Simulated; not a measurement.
System: FeAgS, space group Cmcm, 12 atoms in the cell, a structure borrowed from another compound.

Space group Cmcm (No. 63). a = 3.996 Å, b = 6.555 Å, c = 7.864 Å, α = 90.00°, β = 90.00°, γ = 90.00°
| atom | site | symmetry | x | y | z |
| --- | --- | --- | --- | --- | --- |
| S | 4c | m2m | 0.5000 | 0.3000 | 0.2500 |
| Ag | 4a | 2/m.. | 0.0000 | 0.0000 | 0.0000 |
| Fe | 4c | m2m | 0.5000 | 0.9600 | 0.2500 |

Computed with an electronic-structure code: DFT with r2SCAN, PAW plane waves, Ueff = 6.09 eV on Fe d, spin-polarised, 5×5×5 k mesh, 500 eV cutoff.

What does the calculation give for the electronic structure? The path is Γ–Y–C0–Σ0–Γ–Z–A0–E0–T–Y–Γ.

A metal: bands cross the Fermi level along this path. The last band that the electron count would fill rises to 0.40 eV above the Fermi level between Γ and Z, leaving holes there, and the next band dips to 0.20 eV below it between C0 and Σ0, holding electrons: an overlap of 0.60 eV. At E0 the nearest levels lie 1.36 eV below and 1.23 eV above the Fermi level.

The structure was built from a prototype or by substitution, so it need not be a known phase. The cell is at 16 GPa in this functional.

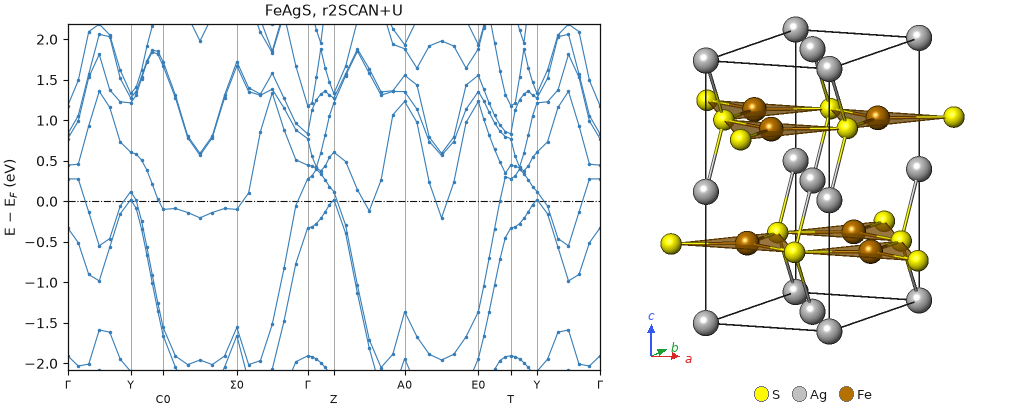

Band structure, beside the structure. Energies are counted from the Fermi level. The path runs straight from each named point to the next. The path has few k points, so lines between them are rough.

Run time: the run behind this (12 atoms in its input) took 5.8 min of wall time on 2 threads (processor not recorded). The program was a development build.
